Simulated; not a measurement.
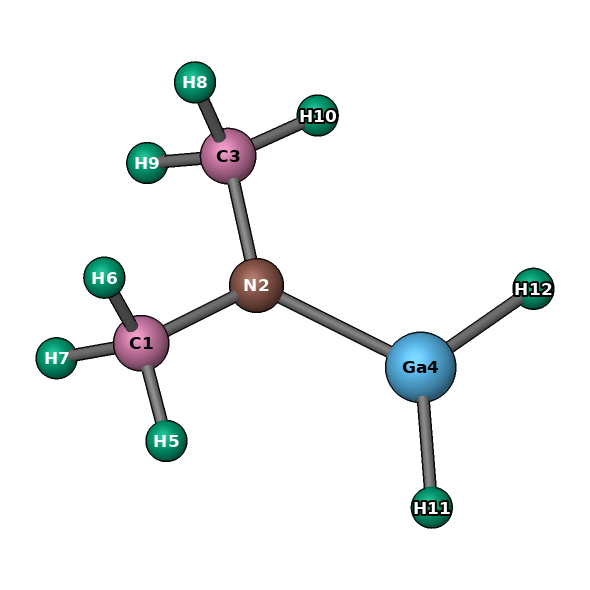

The questions are on Mulliken charges. The geometry was computed by an optimisation with PBE0-D4/def2-TZVP. Level of theory: RKS B3LYP-D4/def2-TZVPP.

Give the Mulliken charges atom by atom.

```tsv
atom	value (e)
C1	−0.17
N2	−0.21
C3	−0.17
Ga4	0.15
H5	0.09
H6	0.08
H7	0.08
H8	0.08
H9	0.08
H10	0.09
H11	−0.06
H12	−0.06
```

Mulliken values depend strongly on the basis set and can even reverse the polarity of a bond.

A run of the B3LYP-D4/def2-TZVPP single point behind this (12 atoms in its input) needed 4.9 s of wall time on 4 threads of Arm Neoverse V1. The host was shared, so the time is rough. The program was a development build.
